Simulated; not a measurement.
## Run report: Si2N, geometry relaxation (part 1 of 3)

Si2N (slab, 3 atoms in the cell), computed with DFT PBE+D3(BJ), scalar-relativistic, plane waves, PAW, PAW set soft_1, spin-polarised.

The input holds or restrains some coordinates. Figures and captions count atoms from 1; the log counts them from 0 in places.

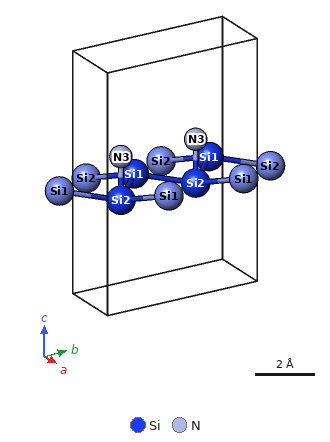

Fig. 1: The starting structure (ball-and-stick view of the 1 × 2 repeat of the cell, with the vacuum cut short, seen slightly off an axis; neighbours outside the cell are drawn fainter; atoms are numbered from 1 in the order of the input).

### Summary

```csv
quantity,value
outcome,converged under the restraints of the input
electrons treated,13
free energy,−1651.3033 eV
"work function, top face",7.30 eV
"work function, bottom face",4.59 eV
Fermi energy,−3.127 eV
gap on the k-point mesh,none (metallic)
net moment of the cell,0.82 μB
integrated absolute moment,0.85 μB
final volume,204.75 Å³
work function (upper face),7.30 eV
"largest force (length of the vector) at the end, held atoms and coordinates included",0.918 eV/Å
hardware,"1 thread of Arm Neoverse N1, 24 GiB of memory available, shared host"
wall time,83 s
peak memory,0.39 GiB
```

### The input
```yaml
crystal:
  lattice:
    - [3.8475254748, 0.0, 0.0]
    - [-1.9237627374, 3.3320548028, 0.0]
    - [0.0, 0.0, 15.9707979143]
  atoms:
    - { symbol: Si, position: [0.3333333333, 0.6666666667, 0.279935789] }
    - { symbol: Si, position: [0.6666666667, 0.3333333333, 0.2504571169] }
    - { symbol: "N", position: [0.6666666667, 1.3333333333, 0.3466289188], spin: 3.0 }
basis:
  ecutwfc: 420
kpoints:
  mp_grid: { grid: [9, 9, 1] }
hamiltonian:
  xc: pbe
  pseudopotentials: { kind: paw, paw: { folder: soft_1 } }
  dispersion: d3bj
scf:
  occupations: { method: gaussian, width: 0.1 }
output:
  forces: true
  eigenvalues: true
  populations: true
magnetization:
  spin_polarized: true
relax:
  adjacent_minimum: "off"
  f_tol: 0.025
  max_steps: 16
  constraints: [{ sites: [0, 1] }, { sites: [2], fix: xy }]
efield:
  axis: 3
  dipole_correction: true
  ramp_width: 0.04
```

Run as:
```bash
dft run input.yaml --threads 1 --pin off --max-ram 3072MiB --backend cpu --events-out ev --progress --plain --runs-dir out
```

### Log
```
Engine: dft, aarch64-unknown-linux-gnu
Pseudopotentials: kind: paw
Pseudopotential: Si, paw, valence charge 4, recommended cutoff 420 eV (normal), [file]
Pseudopotential: N, paw, valence charge 5, recommended cutoff 420 eV (normal), [file]
Functional definition: PBE
  parameter kappa = 0.804
  parameter beta = 0.06672455060314922
  exchange = pbe_x(kappa = kappa, mu = beta*pi^2/3)
  correlation = pbe_c(beta = beta)
Crystal: 3 atoms, lattice volume = 204.748 Å³
Basis set: ecut = 420 eV, 4001 PW (Γ), exchange–correlation on 54×54×216 points (8 copies of the dense FFT grid, shifted against one another)
Bands: 12, of which v1, the nominal top of the filled ones, is band 7 counted from 1 (6 counted from 0)
Symmetry: 6 space group operations
k-points: 12 of 81 (time reversal used)
Non-local potential: Si, projectors of the file, l = 0: 2, l = 1: 2, l = 2: 1
Non-local potential: N, projectors of the file, l = 0: 2, l = 1: 2, l = 2: 1
PAW form: soft (Blöchl's): semilocal exchange-correlation on the pseudo side does not see the compensation charge
PAW one-centre angular grid: Si, 110 points (default); XC on 64 Gauss nodes
PAW one-centre angular grid: N, 110 points (default); XC on 64 Gauss nodes
Initial density: superposition of atomic densities (neutral atoms: chi_scale 0, normalization atom)
Starting moments: Σ|m| = 3 μB on 1 of 3 sites
Initial wavefunctions: pseudopotential atomic-orbital guess
Functional: x = pbe(κ = 0.804, μ = 0.2195149727645171), c = pbe(β = 0.06672455060314922)
SCF iter   1: F=—  HF=-1651.275175 eV  |F-HF|=—  |Δ(HF+E_count)|=         —  Δρ=6.18e-2 (↑1.73e-2 ↓6.18e-2)  dr2=1.15e1  dr2_m=2.18e0  M=1.102 μB ∫|m|=1.335 μB  β_m=0.30  ethr=3.10e-3  p=0.000 e·Å  D=6.16e-7 V/Å  ΔV_dip=-0.00 eV  dr2_dipole=6.25e-1  V_vac-E_F(+/−)=6.97/6.97 eV  ⟨swp⟩=9.6  Hψ=2917  notcnv=0
efield: sawtooth ramp at fractional position 0.7785 (placed from the atoms, in the widest stretch of the axis that holds none; the zero of the levels goes with the place), width 0.0400; the density the first Hamiltonian is built on has a dipole p = 0.000 e·Å; the dipole correction subtracts the counter field D = 6.16e-7 V/Å, which shifts the + side's vacuum level by -0.00 eV against the − side's; the planar-averaged density in the ramp window peaks in size at 9.0e-7 e/Å³
preconditioner: auto → LDOS  [metal: Δε(μ)=0.044 eV  Ē_g=9.222 eV  σ=0.100 eV  W_gap=0.24  n_scr=8 (ndim 8)  ℏωp=8.6 eV  f_vac=0.638  D(μ)=1.71/eV (n_scr^D=6)]
spin=Collinear: LDOS preconditioning applied to the charge; magnetization (m = ρ↑ − ρ↓) channel mixes plain (no charge-response kernel on spin).
SCF iter   2: F=—  HF=-1650.925301 eV  |F-HF|=—  |Δ(HF+E_count)|=   3.50e-1  Δρ=4.37e-2 (↑1.05e-2 ↓4.37e-2)  dr2=6.18e0  dr2_m=1.09e0  M=0.996 μB ∫|m|=1.191 μB  β_m=0.30  ethr=3.10e-3  p=-0.024 e·Å  D=-2.16e-2 V/Å  ΔV_dip=0.35 eV  dr2_dipole=4.28e-1  V_vac-E_F(+/−)=6.64/6.30 eV  ⟨swp⟩=3.0  Hψ=779  notcnv=0  defer=21  κ⁻¹=1.0e0(r=1)
SCF iter   3: F=—  HF=-1650.247023 eV  |F-HF|=—  |Δ(HF+E_count)|=   6.78e-1  Δρ=2.16e-2 (↑2.16e-2 ↓1.49e-2)  dr2=3.15e-1  dr2_m=5.81e-1  M=0.876 μB ∫|m|=1.022 μB  β_m=0.30  ethr=3.10e-3  p=-0.125 e·Å  D=-1.10e-1 V/Å  ΔV_dip=1.76 eV  dr2_dipole=5.13e-5  V_vac-E_F(+/−)=6.34/4.58 eV  ⟨swp⟩=5.2  Hψ=871  notcnv=0  defer=21  κ⁻¹=9.5e-3(r=2)
SCF iter   4: F=—  HF=-1650.422933 eV  |F-HF|=—  |Δ(HF+E_count)|=   1.76e-1  Δρ=1.68e-2 (↑1.02e-2 ↓1.68e-2)  dr2=2.73e-1  dr2_m=3.34e-1  M=0.926 μB ∫|m|=1.012 μB  β_m=0.30  ethr=2.42e-3  p=-0.124 e·Å  D=-1.10e-1 V/Å  ΔV_dip=1.75 eV  dr2_dipole=2.68e-2  V_vac-E_F(+/−)=6.69/4.94 eV  ⟨swp⟩=3.8  Hψ=775  notcnv=0  defer=16  κ⁻¹=9.6e-4(r=3)
SCF iter   5: F=—  HF=-1650.507776 eV  |F-HF|=—  |Δ(HF+E_count)|=   8.48e-2  Δρ=1.17e-2 (↑9.18e-3 ↓1.17e-2)  dr2=3.85e-2  dr2_m=2.03e-1  M=0.895 μB ∫|m|=0.959 μB  β_m=0.30  ethr=2.10e-3  p=-0.158 e·Å  D=-1.39e-1 V/Å  ΔV_dip=2.23 eV  dr2_dipole=2.34e-3  V_vac-E_F(+/−)=6.92/4.70 eV  ⟨swp⟩=2.2  Hψ=362  notcnv=0  defer=16  κ⁻¹=1.0e-4(r=4)
SCF iter   6: F=—  HF=-1650.569517 eV  |F-HF|=—  |Δ(HF+E_count)|=   6.17e-2  Δρ=8.94e-3 (↑7.74e-3 ↓8.94e-3)  dr2=1.15e-2  dr2_m=1.29e-1  M=0.870 μB ∫|m|=0.918 μB  β_m=0.30  ethr=2.96e-4  p=-0.163 e·Å  D=-1.44e-1 V/Å  ΔV_dip=2.31 eV  dr2_dipole=5.38e-4  V_vac-E_F(+/−)=6.95/4.64 eV  ⟨swp⟩=1.5  Hψ=395  notcnv=0  defer=15  κ⁻¹=2.4e-5(r=5)
SCF iter   7: F=—  HF=-1650.611182 eV  |F-HF|=—  |Δ(HF+E_count)|=   4.17e-2  Δρ=6.78e-3 (↑6.59e-3 ↓6.78e-3)  dr2=1.68e-4  dr2_m=8.39e-2  M=0.854 μB ∫|m|=0.892 μB  β_m=1.20  ethr=8.86e-5  p=-0.167 e·Å  D=-1.48e-1 V/Å  ΔV_dip=2.36 eV  dr2_dipole=6.18e-6  V_vac-E_F(+/−)=6.99/4.62 eV  ⟨swp⟩=3.1  Hψ=515  notcnv=0  defer=15
Mixer restart at iter 7: flushing history
spin-set hold released at iteration 7 (site moments contracting): the magnetisation degrees of freedom join the quasi-Newton model from the next iteration; the mixer history was flushed
SCF iter   8: F=—  HF=-1650.666703 eV  |F-HF|=—  |Δ(HF+E_count)|=   5.55e-2  Δρ=2.15e-3 (↑1.35e-3 ↓2.15e-3)  dr2=3.84e-3  dr2_m=5.66e-3  M=0.828 μB ∫|m|=0.848 μB  β_m=0.35  ethr=1.29e-6  p=-0.167 e·Å  D=-1.48e-1 V/Å  ΔV_dip=2.36 eV  dr2_dipole=2.64e-4  V_vac-E_F(+/−)=7.03/4.66 eV  ⟨swp⟩=4.7  Hψ=835  notcnv=0  defer=15
density mixer auto → msr1: a metal under ldos (density of states about μ 1.23 of a free-electron gas's, 8 screened modes)
SCF iter   9: F=—  HF=-1650.680292 eV  |F-HF|=—  |Δ(HF+E_count)|=   1.36e-2  Δρ=1.36e-3 (↑8.78e-4 ↓1.36e-3)  dr2=2.46e-3  dr2_m=2.23e-3  M=0.826 μB ∫|m|=0.840 μB  β_m=0.68  ethr=1.29e-6  p=-0.168 e·Å  D=-1.48e-1 V/Å  ΔV_dip=2.37 eV  dr2_dipole=1.93e-4  V_vac-E_F(+/−)=7.04/4.67 eV  ⟨swp⟩=3.9  Hψ=813  notcnv=0  defer=16
SCF iter  10: F=—  HF=-1650.696994 eV  |F-HF|=—  |Δ(HF+E_count)|=   1.67e-2  Δρ=4.51e-4 (↑3.59e-4 ↓4.51e-4)  dr2=8.63e-5  dr2_m=3.02e-4  M=0.824 μB ∫|m|=0.831 μB  β_m=0.84  ethr=1.29e-6  p=-0.170 e·Å  D=-1.50e-1 V/Å  ΔV_dip=2.40 eV  dr2_dipole=4.30e-6  V_vac-E_F(+/−)=7.09/4.69 eV  ⟨swp⟩=3.8  Hψ=731  notcnv=0  defer=16
SCF iter  11: F=—  HF=-1650.697858 eV  |F-HF|=—  |Δ(HF+E_count)|=   8.64e-4  Δρ=1.10e-4 (↑1.10e-4 ↓8.50e-5)  dr2=2.05e-5  dr2_m=1.57e-5  M=0.823 μB ∫|m|=0.828 μB  β_m=0.87  ethr=6.64e-7  p=-0.170 e·Å  D=-1.50e-1 V/Å  ΔV_dip=2.40 eV  dr2_dipole=1.76e-6  V_vac-E_F(+/−)=7.10/4.70 eV  ⟨swp⟩=3.7  Hψ=608  notcnv=0  defer=16
SCF iter  12: F=—  HF=-1650.697910 eV  |F-HF|=—  |Δ(HF+E_count)|=   5.12e-5  Δρ=4.53e-5 (↑2.03e-5 ↓4.53e-5)  dr2=7.09e-6  dr2_m=1.21e-6  M=0.822 μB ∫|m|=0.827 μB  β_m=0.79  ethr=1.20e-7  p=-0.171 e·Å  D=-1.51e-1 V/Å  ΔV_dip=2.41 eV  dr2_dipole=1.86e-7  V_vac-E_F(+/−)=7.10/4.70 eV  ⟨swp⟩=14.2  Hψ=2450  notcnv=0
SCF iter  13: F=—  HF=-1650.697913 eV  |F-HF|=—  |Δ(HF+E_count)|=   3.27e-6  Δρ=1.14e-5 (↑1.09e-5 ↓1.14e-5)  dr2=1.06e-7  dr2_m=2.19e-7  M=0.822 μB ∫|m|=0.827 μB  β_m=0.89  ethr=5.45e-8  p=-0.170 e·Å  D=-1.51e-1 V/Å  ΔV_dip=2.41 eV  dr2_dipole=9.36e-9  V_vac-E_F(+/−)=7.10/4.70 eV  ⟨swp⟩=8.0  Hψ=1511  notcnv=0
SCF iter  14: F=-1650.697914 eV  HF=-1650.697914 eV  |F-HF|=7.65e-8  |Δ(HF+E_count)|=   9.06e-7  Δρ=2.81e-6 (↑2.30e-6 ↓2.81e-6)  dr2=5.81e-9  dr2_m=1.09e-8  M=0.822 μB ∫|m|=0.827 μB  ethr=8.16e-10  p=-0.170 e·Å  D=-1.51e-1 V/Å  ΔV_dip=2.41 eV  dr2_dipole=5.53e-12  V_vac-E_F(+/−)=7.10/4.70 eV  ⟨swp⟩=6.2  Hψ=1366  notcnv=0
SCF 1 converged in 14 iterations: F = -1650.697914 eV  dr2 = 5.81e-9
  greatest PAW one-centre occupation: 0.853 electrons in one spin orbital (limit 2), on the N atom at site 2 (counted from 0), in its partial waves of l = 0
relax step   1: F+E_penalty+E_count = -1650.69791385 eV  Δ(F+E_penalty+E_count) = +0.000e0 eV  max|allowed force component| = 7.325e0 eV/Å  Δτ_max = 0.0000 Å  (14 SCF iters, dr2 threshold 1.56e-5 eV, accepted)
Initial density: handed on by an earlier stage of this run
Starting moments: Σ|m| = 3 μB on 1 of 3 sites; this step starts from the density that it was given
Initial wavefunctions: those handed on with the density
iter 1 solved again at ethr=1.43e-3 eV; its pass at ethr=3.10e-3 eV (dr2=1.86e-1 eV) is discarded
SCF iter   1: F=—  HF=-1651.050932 eV  |F-HF|=—  |Δ(HF+E_count)|=         —  Δρ=7.92e-3 (↑5.83e-3 ↓7.92e-3)  dr2=1.81e-1  dr2_m=4.72e-2  M=0.815 μB ∫|m|=0.827 μB  β_m=1.20  ethr=1.43e-3  p=-0.170 e·Å  D=-1.51e-1 V/Å  ΔV_dip=2.41 eV  dr2_dipole=5.70e-3  V_vac-E_F(+/−)=7.02/4.61 eV  ⟨swp⟩=1.2  Hψ=1560  notcnv=0  defer=22
efield: sawtooth ramp at fractional position 0.7785 (handed on by an earlier solve), width 0.0400; the density the first Hamiltonian is built on has a dipole p = -0.170 e·Å; the dipole correction subtracts the counter field D = -1.51e-1 V/Å, which shifts the + side's vacuum level by +2.41 eV against the − side's; the planar-averaged density in the ramp window peaks in size at 1.2e-6 e/Å³
preconditioner: auto → LDOS  [metal: Δε(μ)=0.082 eV  Ē_g=9.574 eV  σ=0.100 eV  W_gap=0.40  n_scr=8 (ndim 8)  ℏωp=9.4 eV  f_vac=0.656  D(μ)=1.35/eV (n_scr^D=4)]
spin=Collinear: LDOS preconditioning applied to the charge; magnetization (m = ρ↑ − ρ↓) channel mixes plain (no charge-response kernel on spin).
SCF iter   2: F=—  HF=-1651.079855 eV  |F-HF|=—  |Δ(HF+E_count)|=   2.89e-2  Δρ=3.21e-3 (↑3.21e-3 ↓3.20e-3)  dr2=7.55e-2  dr2_m=4.03e-4  M=0.814 μB ∫|m|=0.822 μB  β_m=0.32  ethr=1.39e-3  p=-0.174 e·Å  D=-1.54e-1 V/Å  ΔV_dip=2.46 eV  dr2_dipole=3.04e-3  V_vac-E_F(+/−)=7.10/4.65 eV  ⟨swp⟩=2.8  Hψ=432  notcnv=0  defer=22
density mixer auto → msr1: a metal under ldos (density of states about μ 1.19 of a free-electron gas's, 8 screened modes)
SCF iter   3: F=—  HF=-1651.068069 eV  |F-HF|=—  |Δ(HF+E_count)|=   1.18e-2  Δρ=2.50e-3 (↑2.50e-3 ↓2.07e-3)  dr2=2.09e-2  dr2_m=4.20e-3  M=0.812 μB ∫|m|=0.822 μB  β_m=0.64  ethr=5.81e-4  p=-0.176 e·Å  D=-1.56e-1 V/Å  ΔV_dip=2.49 eV  dr2_dipole=1.05e-3  V_vac-E_F(+/−)=7.17/4.68 eV  ⟨swp⟩=1.0  Hψ=268  notcnv=0  defer=22
SCF iter   4: F=—  HF=-1651.071889 eV  |F-HF|=—  |Δ(HF+E_count)|=   3.82e-3  Δρ=2.50e-4 (↑1.65e-4 ↓2.50e-4)  dr2=1.70e-4  dr2_m=2.44e-5  M=0.811 μB ∫|m|=0.820 μB  β_m=0.70  ethr=1.61e-4  p=-0.178 e·Å  D=-1.57e-1 V/Å  ΔV_dip=2.51 eV  dr2_dipole=5.31e-6  V_vac-E_F(+/−)=7.20/4.69 eV  ⟨swp⟩=2.7  Hψ=476  notcnv=0  defer=22
SCF iter   5: F=—  HF=-1651.072219 eV  |F-HF|=—  |Δ(HF+E_count)|=   3.29e-4  Δρ=8.06e-5 (↑3.91e-5 ↓8.06e-5)  dr2=2.05e-5  dr2_m=4.25e-6  M=0.812 μB ∫|m|=0.821 μB  β_m=0.83  ethr=1.31e-6  p=-0.178 e·Å  D=-1.58e-1 V/Å  ΔV_dip=2.52 eV  dr2_dipole=1.46e-6  V_vac-E_F(+/−)=7.21/4.69 eV  ⟨swp⟩=2.5  Hψ=468  notcnv=0  defer=22
iter 6 did not close the SCF: its close was put off for a magnetic moment that had not settled (scf_convergence_deferred on its scf_iter line)
SCF iter   6: F=-1651.072270 eV  HF=-1651.072269 eV  |F-HF|=8.58e-7  |Δ(HF+E_count)|=   5.08e-5  Δρ=2.34e-5 (↑2.34e-5 ↓1.91e-5)  dr2=5.95e-7  dr2_m=7.05e-7  M=0.812 μB ∫|m|=0.821 μB  β_m=0.91  ethr=1.58e-7  p=-0.179 e·Å  D=-1.58e-1 V/Å  ΔV_dip=2.52 eV  dr2_dipole=5.18e-8  V_vac-E_F(+/−)=7.21/4.69 eV  ⟨swp⟩=12.9  Hψ=2042  notcnv=0
SCF iter   7: F=-1651.072271 eV  HF=-1651.072271 eV  |F-HF|=3.39e-7  |Δ(HF+E_count)|=   1.22e-6  Δρ=1.09e-5 (↑1.09e-5 ↓7.90e-6)  dr2=9.93e-8  dr2_m=1.58e-7  M=0.812 μB ∫|m|=0.821 μB  ethr=4.58e-9  p=-0.179 e·Å  D=-1.58e-1 V/Å  ΔV_dip=2.52 eV  dr2_dipole=1.00e-8  V_vac-E_F(+/−)=7.21/4.69 eV  ⟨swp⟩=3.0  Hψ=1122  notcnv=0
SCF 2 converged in 7 iterations: F = -1651.072271 eV  dr2 = 9.93e-8
  greatest PAW one-centre occupation: 0.850 electrons in one spin orbital (limit 2), on the N atom at site 2 (counted from 0), in its partial waves of l = 0
relax step   2: F+E_penalty+E_count = -1651.07227094 eV  Δ(F+E_penalty+E_count) = -3.744e-1 eV  max|allowed force component| = 3.887e0 eV/Å  Δτ_max = 0.0681 Å  (7 SCF iters, dr2 threshold 1.00e-4 eV, accepted)
iter 1 solved again at ethr=2.18e-3 eV; its pass at ethr=3.10e-3 eV (dr2=2.84e-1 eV) is discarded
SCF iter   1: F=—  HF=-1651.238403 eV  |F-HF|=—  |Δ(HF+E_count)|=         —  Δρ=9.46e-3 (↑7.18e-3 ↓9.46e-3)  dr2=2.74e-1  dr2_m=7.05e-2  M=0.796 μB ∫|m|=0.818 μB  β_m=1.20  ethr=2.18e-3  p=-0.179 e·Å  D=-1.58e-1 V/Å  ΔV_dip=2.52 eV  dr2_dipole=1.19e-2  V_vac-E_F(+/−)=7.08/4.55 eV  ⟨swp⟩=1.0  Hψ=1692  notcnv=0  defer=17
efield: sawtooth ramp at fractional position 0.7785 (handed on by an earlier solve), width 0.0400; the density the first Hamiltonian is built on has a dipole p = -0.179 e·Å; the dipole correction subtracts the counter field D = -1.58e-1 V/Å, which shifts the + side's vacuum level by +2.52 eV against the − side's; the planar-averaged density in the ramp window peaks in size at 1.1e-6 e/Å³
preconditioner: auto → LDOS  [metal: Δε(μ)=0.056 eV  Ē_g=9.393 eV  σ=0.100 eV  W_gap=0.29  n_scr=8 (ndim 8)  ℏωp=9.4 eV  f_vac=0.653  D(μ)=1.76/eV (n_scr^D=6)]
spin=Collinear: LDOS preconditioning applied to the charge; magnetization (m = ρ↑ − ρ↓) channel mixes plain (no charge-response kernel on spin).
SCF iter   2: F=—  HF=-1651.288080 eV  |F-HF|=—  |Δ(HF+E_count)|=   4.97e-2  Δρ=3.99e-3 (↑3.78e-3 ↓3.99e-3)  dr2=1.21e-1  dr2_m=7.33e-4  M=0.798 μB ∫|m|=0.814 μB  β_m=0.32  ethr=2.11e-3  p=-0.182 e·Å  D=-1.60e-1 V/Å  ΔV_dip=2.56 eV  dr2_dipole=5.87e-3  V_vac-E_F(+/−)=7.16/4.60 eV  ⟨swp⟩=2.9  Hψ=493  notcnv=0  defer=18
density mixer auto → msr1: a metal under ldos (density of states about μ 1.23 of a free-electron gas's, 8 screened modes)
SCF iter   3: F=—  HF=-1651.271244 eV  |F-HF|=—  |Δ(HF+E_count)|=   1.68e-2  Δρ=2.94e-3 (↑2.94e-3 ↓2.68e-3)  dr2=3.68e-2  dr2_m=6.33e-3  M=0.796 μB ∫|m|=0.813 μB  β_m=0.64  ethr=9.31e-4  p=-0.184 e·Å  D=-1.63e-1 V/Å  ΔV_dip=2.60 eV  dr2_dipole=2.01e-3  V_vac-E_F(+/−)=7.23/4.63 eV  ⟨swp⟩=1.0  Hψ=314  notcnv=0  defer=19
SCF iter   4: F=—  HF=-1651.276247 eV  |F-HF|=—  |Δ(HF+E_count)|=   5.00e-3  Δρ=3.42e-4 (↑2.25e-4 ↓3.42e-4)  dr2=3.79e-4  dr2_m=5.10e-5  M=0.791 μB ∫|m|=0.808 μB  β_m=0.75  ethr=2.83e-4  p=-0.187 e·Å  D=-1.65e-1 V/Å  ΔV_dip=2.63 eV  dr2_dipole=1.56e-5  V_vac-E_F(+/−)=7.28/4.64 eV  ⟨swp⟩=2.7  Hψ=480  notcnv=0  defer=19
SCF iter   5: F=—  HF=-1651.276732 eV  |F-HF|=—  |Δ(HF+E_count)|=   4.85e-4  Δρ=1.55e-4 (↑5.98e-5 ↓1.55e-4)  dr2=8.96e-5  dr2_m=1.54e-5  M=0.793 μB ∫|m|=0.810 μB  β_m=0.85  ethr=2.92e-6  p=-0.188 e·Å  D=-1.66e-1 V/Å  ΔV_dip=2.65 eV  dr2_dipole=8.33e-6  V_vac-E_F(+/−)=7.29/4.64 eV  ⟨swp⟩=2.9  Hψ=479  notcnv=0  defer=19
iter 6 did not close the SCF: its close was put off for a magnetic moment that had not settled (scf_convergence_deferred on its scf_iter line)
SCF iter   6: F=-1651.276789 eV  HF=-1651.276785 eV  |F-HF|=4.00e-6  |Δ(HF+E_count)|=   5.27e-5  Δρ=5.23e-5 (↑5.23e-5 ↓4.55e-5)  dr2=9.90e-7  dr2_m=4.12e-6  M=0.794 μB ∫|m|=0.811 μB  β_m=0.92  ethr=6.89e-7  p=-0.188 e·Å  D=-1.66e-1 V/Å  ΔV_dip=2.65 eV  dr2_dipole=2.10e-8  V_vac-E_F(+/−)=7.29/4.64 eV  ⟨swp⟩=12.4  Hψ=2032  notcnv=0
iter 7 did not close the SCF: its close was put off for a magnetic moment that had not settled (scf_convergence_deferred on its scf_iter line)
SCF iter   7: F=-1651.276793 eV  HF=-1651.276792 eV  |F-HF|=1.54e-6  |Δ(HF+E_count)|=   6.62e-6  Δρ=2.88e-5 (↑2.88e-5 ↓2.62e-5)  dr2=1.45e-7  dr2_m=1.41e-6  M=0.795 μB ∫|m|=0.813 μB  β_m=0.96  ethr=7.62e-9  p=-0.188 e·Å  D=-1.66e-1 V/Å  ΔV_dip=2.65 eV  dr2_dipole=2.63e-8  V_vac-E_F(+/−)=7.29/4.64 eV  ⟨swp⟩=3.8  Hψ=1299  notcnv=0
SCF iter   8: F=-1651.276795 eV  HF=-1651.276795 eV  |F-HF|=1.28e-7  |Δ(HF+E_count)|=   3.45e-6  Δρ=9.07e-6 (↑6.93e-6 ↓9.07e-6)  dr2=2.86e-7  dr2_m=8.97e-8  M=0.797 μB ∫|m|=0.815 μB  ethr=1.11e-9  p=-0.188 e·Å  D=-1.66e-1 V/Å  ΔV_dip=2.65 eV  dr2_dipole=9.99e-9  V_vac-E_F(+/−)=7.29/4.64 eV  ⟨swp⟩=3.5  Hψ=1448  notcnv=0
SCF 3 converged in 8 iterations: F = -1651.276795 eV  dr2 = 2.86e-7
  greatest PAW one-centre occupation: 0.848 electrons in one spin orbital (limit 2), on the N atom at site 2 (counted from 0), in its partial waves of l = 0
relax step   3: F+E_penalty+E_count = -1651.27679531 eV  Δ(F+E_penalty+E_count) = -2.045e-1 eV  max|allowed force component| = 1.085e0 eV/Å  Δτ_max = 0.0864 Å  (8 SCF iters, dr2 threshold 1.00e-4 eV, accepted)
iter 1 solved again at ethr=8.99e-4 eV; its pass at ethr=3.10e-3 eV (dr2=1.17e-1 eV) is discarded
```
